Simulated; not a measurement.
**Molecular dynamics, with input and output: In7As7H20 (part 4 of 4)**

In7As7H20 (In7As7 zinc blende off sphere); RKS PBE/def2-SVP. The geometry comes from this level: PBE-D4/def2-SVP.

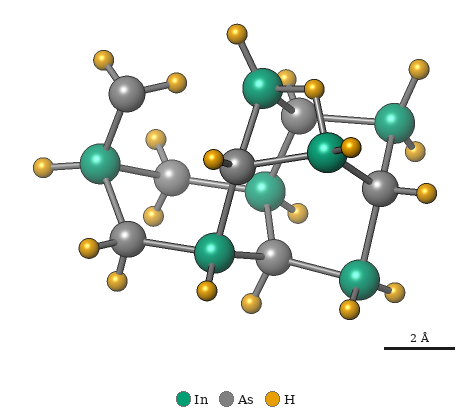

**Figure 1.** The geometry at step 23 of the log (ball-and-stick view, seen at a tilt).

**Trajectory as extended XYZ, continued**
```
34
Properties=species:S:1:pos:R:3:forces:R:3 step=20 time_fs=10.0 energy=-462319.97404 temperature=183.8
In    0.5397   -4.1810    0.8840    0.2258  -0.0532   0.1330
In   -2.7015    2.7830   -2.2648   -0.0419  -0.1185   0.0378
In    0.9289   -0.6706   -2.1957    0.3488  -0.1924  -0.0984
In   -2.5303   -1.1005    0.6328    0.1107   0.1101   0.3583
In    0.9674   -0.5622    3.5643   -0.0968  -0.1949   0.3280
In    1.2634    1.9431    1.5445   -0.1296   0.6310   0.3404
In    4.2537   -1.1534    0.7747    0.3726  -0.1449   0.0015
As   -3.8200    0.6147   -1.0243   -0.2119   0.8428   0.5042
As   -0.5908   -2.2772   -0.7400   -1.1092  -0.3807  -0.2762
As    2.2127   -2.3670    2.1099    0.1195  -0.2908   0.1511
As   -0.7399    1.1880   -3.2944   -0.0964   0.7385  -0.3633
As   -1.5470    4.0374   -0.2768    1.0198  -0.4090   0.4290
As    2.4267    0.5881   -0.3629    0.1147  -0.3400  -0.2287
As   -0.9695    0.5739    2.0756   -0.2572  -0.4491  -0.1763
H     1.5875   -5.1371   -0.1245   -0.0733  -0.0283  -0.0042
H    -0.6968   -4.6569    2.0228    0.0323   0.0423  -0.0850
H    -3.7488    3.5794   -3.4214    0.0721  -0.1599  -0.0035
H     1.7839   -1.7428   -3.3032   -0.0592   0.3081  -0.0144
H    -3.7717   -1.8327    1.6203    0.1029  -0.0822  -0.0612
H     0.9758   -0.7422    5.2982   -0.1029   0.0737  -0.0595
H     1.8969    1.0970    3.2127    0.3143   0.0394  -0.1790
H     1.4367    3.6407    1.9059    0.0213  -0.1233  -0.0743
H     4.7680   -2.2408   -0.5054   -0.0795   0.0982   0.0339
H     5.3894   -0.2789    1.8146   -0.3059  -0.0658  -0.1179
H    -4.4767   -0.2363   -2.0442   -0.3260  -0.5564  -0.7281
H    -5.1791    1.0945   -0.4411    0.4123  -0.1662   0.0383
H    -1.5767   -3.0078   -1.7427    0.6518   0.2789   0.3514
H     2.8525   -3.2066    3.2524   -0.1180   0.2607  -0.2865
H    -1.4177    0.5619   -4.4981   -0.0423  -0.2858  -0.2069
H    -0.0907    2.3108   -4.1594    0.1582  -0.4752   0.2877
H    -0.0460    3.4374   -0.4803   -1.1267   0.2366   0.0136
H    -1.1721    5.1874   -1.1916    0.0515   0.4367  -0.2718
H     3.1012    1.6175   -1.2622    0.0816   0.1555   0.0762
H    -1.8531    1.2137    3.1277   -0.0335   0.2640   0.1509
34
Properties=species:S:1:pos:R:3:forces:R:3 step=21 time_fs=10.5 energy=-462319.91509 temperature=169.7
In    0.5388   -4.1813    0.8842    0.3008  -0.0117   0.0779
In   -2.7013    2.7836   -2.2643   -0.0697  -0.1026   0.0167
In    0.9288   -0.6709   -2.1966    0.3768  -0.2182  -0.1184
In   -2.5307   -1.1013    0.6317    0.1574   0.1422   0.3366
In    0.9674   -0.5618    3.5640   -0.0881  -0.1823   0.3216
In    1.2635    1.9418    1.5448   -0.1248   0.7152   0.3670
In    4.2546   -1.1529    0.7751    0.4052  -0.0229   0.1476
As   -3.8205    0.6152   -1.0240   -0.1242   1.0061   0.6838
As   -0.5897   -2.2774   -0.7405   -1.1632  -0.4030  -0.3014
As    2.2138   -2.3666    2.1108    0.1323  -0.3094   0.1718
As   -0.7414    1.1872   -3.2944   -0.0799   0.7707  -0.3219
As   -1.5464    4.0379   -0.2777    1.0661  -0.5188   0.5042
As    2.4263    0.5887   -0.3625    0.1095  -0.3656  -0.2257
As   -0.9697    0.5745    2.0761   -0.2351  -0.4819  -0.2143
H     1.5873   -5.1341   -0.1221   -0.0560  -0.0409  -0.0230
H    -0.6883   -4.6560    2.0165   -0.0538   0.0141  -0.0076
H    -3.7502    3.5901   -3.4196    0.0996  -0.1863   0.0239
H     1.7843   -1.7562   -3.2983   -0.0788   0.3421   0.0069
H    -3.7722   -1.8234    1.6173    0.0659  -0.1109  -0.0300
H     0.9799   -0.7504    5.2964   -0.1059   0.0785  -0.0514
H     1.8956    1.1048    3.2177    0.3052   0.0139  -0.1784
H     1.4394    3.6454    1.9092    0.0134  -0.1890  -0.0920
H     4.7636   -2.2335   -0.4962   -0.0406   0.0181  -0.0626
H     5.4041   -0.2750    1.8164   -0.3806  -0.1142  -0.1752
H    -4.4680   -0.2292   -2.0382   -0.4385  -0.7063  -0.9109
H    -5.1827    1.0953   -0.4440    0.4363  -0.1762   0.0322
H    -1.5821   -3.0085   -1.7432    0.6913   0.3018   0.3820
H     2.8530   -3.2083    3.2555   -0.1326   0.2829  -0.3141
H    -1.4252    0.5612   -4.4904   -0.0689  -0.3171  -0.2579
H    -0.1026    2.3121   -4.1646    0.1700  -0.4807   0.2886
H    -0.0361    3.4388   -0.4770   -1.2044   0.2639   0.0146
H    -1.1752    5.1836   -1.1890    0.0836   0.5264  -0.3420
H     3.0980    1.6169   -1.2629    0.0928   0.1727   0.0656
H    -1.8525    1.2088    3.1283   -0.0610   0.2892   0.1859
34
Properties=species:S:1:pos:R:3:forces:R:3 step=22 time_fs=11.0 energy=-462319.86012 temperature=156.5
In    0.5380   -4.1816    0.8843    0.3783   0.0321   0.0196
In   -2.7011    2.7841   -2.2637   -0.0953  -0.0870  -0.0019
In    0.9287   -0.6712   -2.1974    0.4015  -0.2404  -0.1344
In   -2.5311   -1.1022    0.6305    0.2046   0.1734   0.3134
In    0.9674   -0.5614    3.5636   -0.0789  -0.1687   0.3135
In    1.2636    1.9404    1.5452   -0.1193   0.7917   0.3923
In    4.2555   -1.1524    0.7755    0.4286   0.0968   0.2899
As   -3.8210    0.6157   -1.0237   -0.0468   1.1323   0.8204
As   -0.5886   -2.2775   -0.7409   -1.2001  -0.4137  -0.3109
As    2.2149   -2.3662    2.1117    0.1384  -0.3197   0.1809
As   -0.7429    1.1864   -3.2944   -0.0748   0.7842  -0.2846
As   -1.5457    4.0384   -0.2786    1.0898  -0.5977   0.5673
As    2.4259    0.5893   -0.3621    0.1061  -0.3874  -0.2253
As   -0.9700    0.5751    2.0765   -0.2194  -0.5082  -0.2437
H     1.5870   -5.1313   -0.1198   -0.0382  -0.0535  -0.0420
H    -0.6800   -4.6551    2.0102   -0.1430  -0.0157   0.0730
H    -3.7513    3.6004   -3.4177    0.1245  -0.2111   0.0484
H     1.7846   -1.7688   -3.2934   -0.0957   0.3726   0.0245
H    -3.7725   -1.8144    1.6143    0.0277  -0.1393   0.0020
H     0.9837   -0.7585    5.2944   -0.1085   0.0833  -0.0422
H     1.8950    1.1125    3.2223    0.2944  -0.0128  -0.1774
H     1.4422    3.6497    1.9123    0.0055  -0.2477  -0.1086
H     4.7591   -2.2261   -0.4871   -0.0004  -0.0656  -0.1631
H     5.4179   -0.2715    1.8178   -0.4473  -0.1563  -0.2245
H    -4.4604   -0.2237   -2.0343   -0.5260  -0.8235  -1.0547
H    -5.1853    1.0957   -0.4467    0.4458  -0.1818   0.0307
H    -1.5860   -3.0085   -1.7427    0.7144   0.3128   0.3965
H     2.8532   -3.2094    3.2579   -0.1406   0.2965  -0.3298
H    -1.4329    0.5598   -4.4832   -0.0887  -0.3407  -0.2957
H    -0.1141    2.3123   -4.1692    0.1868  -0.4754   0.2808
H    -0.0290    3.4408   -0.4737   -1.2525   0.2799   0.0121
H    -1.1781    5.1810   -1.1872    0.1090   0.5958  -0.3965
H     3.0951    1.6168   -1.2635    0.1017   0.1862   0.0575
H    -1.8520    1.2047    3.1293   -0.0816   0.3084   0.2122
34
Properties=species:S:1:pos:R:3:forces:R:3 step=23 time_fs=11.5 energy=-462319.81445 temperature=145.5
In    0.5371   -4.1819    0.8845    0.4565   0.0771  -0.0402
In   -2.7009    2.7847   -2.2631   -0.1181  -0.0721  -0.0178
In    0.9286   -0.6715   -2.1983    0.4226  -0.2587  -0.1460
In   -2.5315   -1.1030    0.6293    0.2513   0.2030   0.2895
In    0.9674   -0.5610    3.5633   -0.0692  -0.1544   0.3039
In    1.2637    1.9392    1.5455   -0.1132   0.8594   0.4162
In    4.2564   -1.1519    0.7760    0.4431   0.2116   0.4255
As   -3.8215    0.6163   -1.0234    0.0123   1.2099   0.9000
As   -0.5876   -2.2776   -0.7414   -1.2198  -0.4130  -0.3045
As    2.2160   -2.3658    2.1127    0.1378  -0.3217   0.1780
As   -0.7445    1.1856   -3.2943   -0.0825   0.7780  -0.2534
As   -1.5450    4.0388   -0.2794    1.0931  -0.6414   0.6142
As    2.4255    0.5899   -0.3617    0.1050  -0.4048  -0.2282
As   -0.9702    0.5757    2.0770   -0.2113  -0.5272  -0.2628
H     1.5866   -5.1286   -0.1176   -0.0206  -0.0658  -0.0606
H    -0.6720   -4.6542    2.0041   -0.2327  -0.0461   0.1547
H    -3.7522    3.6102   -3.4157    0.1463  -0.2337   0.0697
H     1.7846   -1.7805   -3.2885   -0.1094   0.3990   0.0379
H    -3.7728   -1.8057    1.6113   -0.0105  -0.1669   0.0340
H     0.9873   -0.7664    5.2924   -0.1109   0.0881  -0.0322
H     1.8951    1.1203    3.2264    0.2823  -0.0403  -0.1761
H     1.4450    3.6534    1.9152   -0.0022  -0.2987  -0.1241
H     4.7545   -2.2189   -0.4784    0.0399  -0.1506  -0.2648
H     5.4306   -0.2683    1.8187   -0.5053  -0.1918  -0.2655
H    -4.4541   -0.2202   -2.0329   -0.5802  -0.8963  -1.1451
H    -5.1869    1.0957   -0.4494    0.4404  -0.1832   0.0338
H    -1.5881   -3.0077   -1.7413    0.7208   0.3122   0.3952
H     2.8531   -3.2097    3.2595   -0.1418   0.3011  -0.3332
H    -1.4408    0.5575   -4.4768   -0.0999  -0.3554  -0.3180
H    -0.1252    2.3113   -4.1730    0.2082  -0.4594   0.2641
H    -0.0249    3.4435   -0.4704   -1.2720   0.2852   0.0063
H    -1.1808    5.1798   -1.1863    0.1262   0.6402  -0.4315
H     3.0923    1.6172   -1.2640    0.1079   0.1956   0.0525
H    -1.8517    1.2013    3.1308   -0.0940   0.3210   0.2285
34
Properties=species:S:1:pos:R:3:forces:R:3 step=24 time_fs=12.0 energy=-462319.78205 temperature=137.7
In    0.5363   -4.1822    0.8847    0.5329   0.1219  -0.0993
In   -2.7007    2.7853   -2.2625   -0.1377  -0.0583  -0.0308
In    0.9285   -0.6718   -2.1992    0.4399  -0.2726  -0.1532
In   -2.5318   -1.1039    0.6282    0.2964   0.2302   0.2659
In    0.9674   -0.5607    3.5631   -0.0594  -0.1396   0.2932
In    1.2638    1.9379    1.5459   -0.1066   0.9177   0.4383
In    4.2573   -1.1515    0.7764    0.4498   0.3187   0.5512
As   -3.8221    0.6169   -1.0230    0.0481   1.2310   0.9128
As   -0.5867   -2.2778   -0.7419   -1.2222  -0.4008  -0.2825
As    2.2170   -2.3655    2.1136    0.1304  -0.3152   0.1631
As   -0.7460    1.1849   -3.2943   -0.1035   0.7516  -0.2294
As   -1.5442    4.0393   -0.2802    1.0773  -0.6469   0.6420
As    2.4250    0.5905   -0.3613    0.1062  -0.4175  -0.2346
As   -0.9705    0.5763    2.0774   -0.2117  -0.5386  -0.2708
H     1.5862   -5.1261   -0.1155   -0.0036  -0.0777  -0.0784
H    -0.6645   -4.6534    1.9983   -0.3202  -0.0760   0.2346
H    -3.7527    3.6194   -3.4135    0.1645  -0.2538   0.0873
H     1.7844   -1.7913   -3.2835   -0.1198   0.4209   0.0471
H    -3.7731   -1.7974    1.6083   -0.0476  -0.1930   0.0651
H     0.9906   -0.7741    5.2903   -0.1130   0.0929  -0.0215
H     1.8959    1.1279    3.2302    0.2691  -0.0682  -0.1745
H     1.4477    3.6563    1.9177   -0.0096  -0.3410  -0.1381
H     4.7501   -2.2121   -0.4703    0.0790  -0.2342  -0.3646
H     5.4421   -0.2656    1.8189   -0.5541  -0.2206  -0.2982
H    -4.4491   -0.2188   -2.0343   -0.5959  -0.9169  -1.1724
H    -5.1873    1.0952   -0.4520    0.4202  -0.1803   0.0414
H    -1.5885   -3.0062   -1.7390    0.7104   0.2998   0.3779
H     2.8526   -3.2093    3.2603   -0.1362   0.2965  -0.3242
H    -1.4489    0.5544   -4.4711   -0.1017  -0.3603  -0.3239
H    -0.1358    2.3093   -4.1762    0.2337  -0.4331   0.2388
H    -0.0239    3.4468   -0.4670   -1.2631   0.2802  -0.0025
H    -1.1831    5.1802   -1.1865    0.1341   0.6563  -0.4446
H     3.0899    1.6180   -1.2643    0.1111   0.2004   0.0509
H    -1.8516    1.1986    3.1329   -0.0974   0.3265   0.2337
34
Properties=species:S:1:pos:R:3:forces:R:3 step=25 time_fs=12.5 energy=-462319.76476 temperature=133.5
In    0.5354   -4.1825    0.8849    0.6050   0.1650  -0.1550
In   -2.7005    2.7859   -2.2619   -0.1537  -0.0458  -0.0406
In    0.9285   -0.6721   -2.2001    0.4533  -0.2817  -0.1557
In   -2.5322   -1.1047    0.6271    0.3387   0.2546   0.2434
In    0.9675   -0.5603    3.5628   -0.0495  -0.1248   0.2815
In    1.2639    1.9366    1.5462   -0.0998   0.9661   0.4584
In    4.2582   -1.1510    0.7769    0.4498   0.4150   0.6635
As   -3.8226    0.6176   -1.0226    0.0593   1.1934   0.8558
As   -0.5858   -2.2780   -0.7424   -1.2072  -0.3773  -0.2448
As    2.2181   -2.3651    2.1146    0.1162  -0.3005   0.1363
As   -0.7475    1.1842   -3.2943   -0.1378   0.7053  -0.2130
As   -1.5435    4.0397   -0.2810    1.0421  -0.6128   0.6496
As    2.4246    0.5911   -0.3609    0.1098  -0.4254  -0.2446
As   -0.9708    0.5769    2.0779   -0.2207  -0.5423  -0.2673
H     1.5857   -5.1237   -0.1137    0.0122  -0.0887  -0.0949
H    -0.6578   -4.6527    1.9931   -0.4021  -0.1044   0.3098
H    -3.7527    3.6279   -3.4111    0.1790  -0.2710   0.1009
H     1.7838   -1.8010   -3.2784   -0.1267   0.4380   0.0519
H    -3.7735   -1.7896    1.6056   -0.0824  -0.2170   0.0943
H     0.9936   -0.7816    5.2881   -0.1149   0.0977  -0.0103
H     1.8974    1.1354    3.2335    0.2549  -0.0961  -0.1728
H     1.4505    3.6585    1.9199   -0.0166  -0.3743  -0.1505
H     4.7459   -2.2058   -0.4632    0.1154  -0.3130  -0.4586
H     5.4523   -0.2634    1.8184   -0.5935  -0.2427  -0.3227
H    -4.4456   -0.2197   -2.0385   -0.5723  -0.8829  -1.1331
H    -5.1868    1.0943   -0.4545    0.3854  -0.1733   0.0533
H    -1.5872   -3.0040   -1.7358    0.6833   0.2757   0.3449
H     2.8518   -3.2082    3.2603   -0.1239   0.2831  -0.3030
H    -1.4572    0.5504   -4.4662   -0.0934  -0.3553  -0.3131
H    -0.1459    2.3062   -4.1788    0.2629  -0.3971   0.2052
H    -0.0258    3.4508   -0.4637   -1.2253   0.2646  -0.0142
H    -1.1852    5.1822   -1.1877    0.1327   0.6426  -0.4346
H     3.0877    1.6193   -1.2645    0.1114   0.2005   0.0529
H    -1.8518    1.1968    3.1355   -0.0917   0.3248   0.2274
```

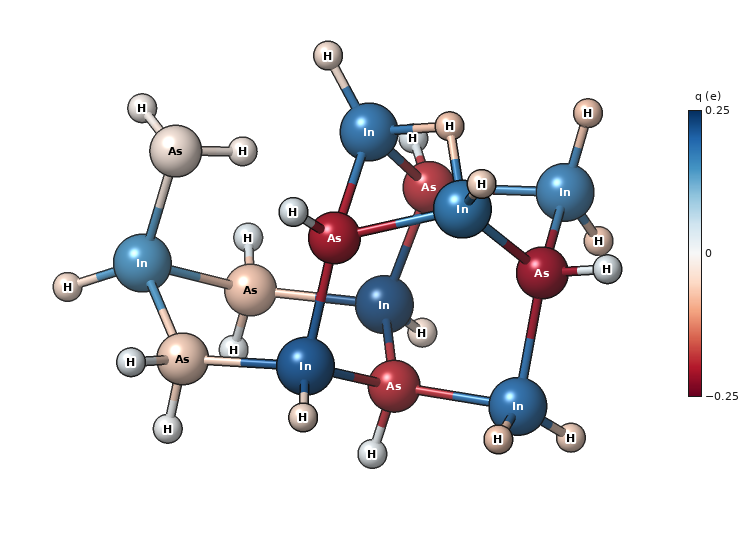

**Figure 2.** Mulliken charges, as the colour of each atom (ball-and-stick view, seen at a tilt). By element: In +0.16 to +0.23, As −0.21 to −0.03 and H −0.07 to +0.03 e.

This output came from the following input.

**The input**
```yaml
crystal:
  periodic: [false, false, false]
  atoms:
    - {symbol: In, position_ang: [0.556665, -4.175424, 0.881605]}
    - {symbol: In, position_ang: [-2.705187, 2.770672, -2.275827]}
    - {symbol: In, position_ang: [0.931384, -0.665075, -2.178211]}
    - {symbol: In, position_ang: [-2.522864, -1.083360, 0.657739]}
    - {symbol: In, position_ang: [0.966737, -0.570715, 3.571797]}
    - {symbol: In, position_ang: [1.260469, 1.970163, 1.538860]}
    - {symbol: In, position_ang: [4.236298, -1.165902, 0.763147]}
    - {symbol: As, position_ang: [-3.812542, 0.603918, -1.033416]}
    - {symbol: As, position_ang: [-0.615470, -2.275034, -0.729340]}
    - {symbol: As, position_ang: [2.190897, -2.375481, 2.090356]}
    - {symbol: As, position_ang: [-0.711462, 1.206314, -3.298665]}
    - {symbol: As, position_ang: [-1.559397, 4.030929, -0.258927]}
    - {symbol: As, position_ang: [2.436302, 0.574670, -0.372875]}
    - {symbol: As, position_ang: [-0.967023, 0.559806, 2.066817]}
    - {symbol: H, position_ang: [1.530970, -5.186616, -0.141012]}
    - {symbol: H, position_ang: [-0.712806, -4.614783, 1.989779]}
    - {symbol: H, position_ang: [-3.759477, 3.353799, -3.531640]}
    - {symbol: H, position_ang: [1.807880, -1.424868, -3.478393]}
    - {symbol: H, position_ang: [-3.657927, -2.000511, 1.601863]}
    - {symbol: H, position_ang: [0.856227, -0.552898, 5.302137]}
    - {symbol: H, position_ang: [2.068687, 0.998248, 3.035161]}
    - {symbol: H, position_ang: [1.406751, 3.664093, 1.845928]}
    - {symbol: H, position_ang: [4.757994, -2.216272, -0.518508]}
    - {symbol: H, position_ang: [5.161410, -0.237614, 1.905166]}
    - {symbol: H, position_ang: [-4.526445, -0.273560, -2.062561]}
    - {symbol: H, position_ang: [-5.080918, 1.058523, -0.311370]}
    - {symbol: H, position_ang: [-1.403018, -3.033946, -1.801193]}
    - {symbol: H, position_ang: [2.872743, -3.167431, 3.209657]}
    - {symbol: H, position_ang: [-1.211516, 0.545412, -4.586008]}
    - {symbol: H, position_ang: [0.247911, 2.170817, -3.997811]}
    - {symbol: H, position_ang: [-0.240217, 3.304890, -0.604703]}
    - {symbol: H, position_ang: [-1.172959, 5.213556, -1.174847]}
    - {symbol: H, position_ang: [3.168148, 1.646044, -1.182940]}
    - {symbol: H, position_ang: [-1.798244, 1.347648, 3.078217]}
basis:
  gaussian: {orbitals: def2-SVP, fitting: {mean_field: def2-universal-jkfit}}
hamiltonian: {xc: {name: PBE}}
md: {timestep: 0.5 fs, n_steps: 25, ensemble: nve, temperature: 300, initial_velocities: maxwell_boltzmann, seed: 571}
scf: {omitted_lower_state_checks: [starts]}
```

Command:
```bash
dft run in.yaml --threads 2 --pin off --events-out ev --progress --plain --max-ram 32768MiB --backend cuda --devices 0, --max-vram 18GiB
```

**Summary**

- outcome: finished
- mean temperature over the second half: 189 K
- trajectory: 25 steps, 12.5 fs
- ensemble: nve
- temperature in the input: 300 K
- time step: 0.5 fs
- potential energy (last step): −462319.7649 eV
- SCF solution under orbital rotations (last step): stable
- largest force (length of the vector) (last step): 1.546 eV/Å
- dipole moment (last step): 5.22 D
- hardware: 2 CPU threads and a GPU, shared host
- wall time: 3 min (CPU time 3.8 min)
- peak memory: 1.2 GiB

**Remarks**

So short a trajectory is not equilibrated.

Hardware: one NVIDIA H100 GPU, with 2 threads of AMD EPYC 7R13. The machine and GPU were shared, and the program was a development build.
